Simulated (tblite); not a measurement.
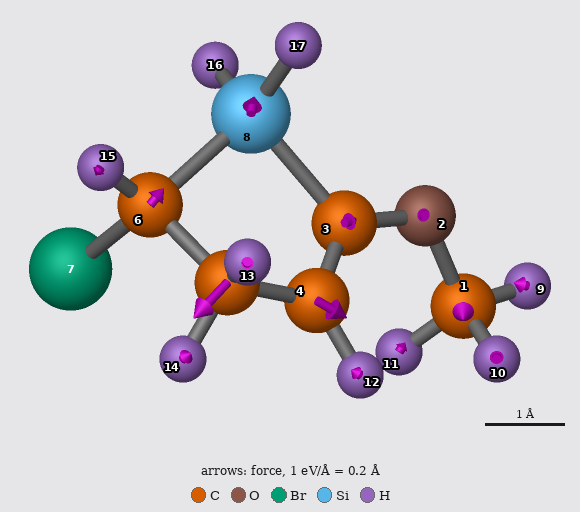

Starting geometry of C$_{5}$H$_{9}$BrOSi with the computed forces as purple arrows. Style: ball-and-stick. Shown from a free direction.

Computed with tblite, GFN2-xTB geometry optimisation, gas phase. 

### What follows when this structure is relaxed?

It isn't relaxed: the largest force vector, on a C atom, is 3.61 eV/Å. The final displacements have little in common with the starting forces (cosine between the two patterns 0.18). The Br atom moves most after the best rigid fit: 0.67 Å. Largest moves by element: Br 0.67 Å, H 0.54 Å, C 0.29 Å, O 0.28 Å, Si 0.16 Å. Near-neighbour distances that change, for instance: C–C 1.446 → 1.502 Å, C–H 1.129 → 1.094 Å, C–Si 1.892 → 1.921 Å, C–O 1.438 → 1.409 Å. Bond angles that change, for instance: C–C–Si 96.1° → 106.5°, Br–C–H 113.0° → 104.1°, C–C–H 104.4° → 111.9°. Among other motions, torsion angles change about C–O by about 30°. After 86 geometry steps the energy has fallen by 68.1 kJ/mol.

The GFN2-xTB geometry optimisation behind this (17 atoms in its input) needed 1.2 s on one thread of Arm Neoverse N1, with a peak memory of 0.18 GiB. The host was shared with other jobs.
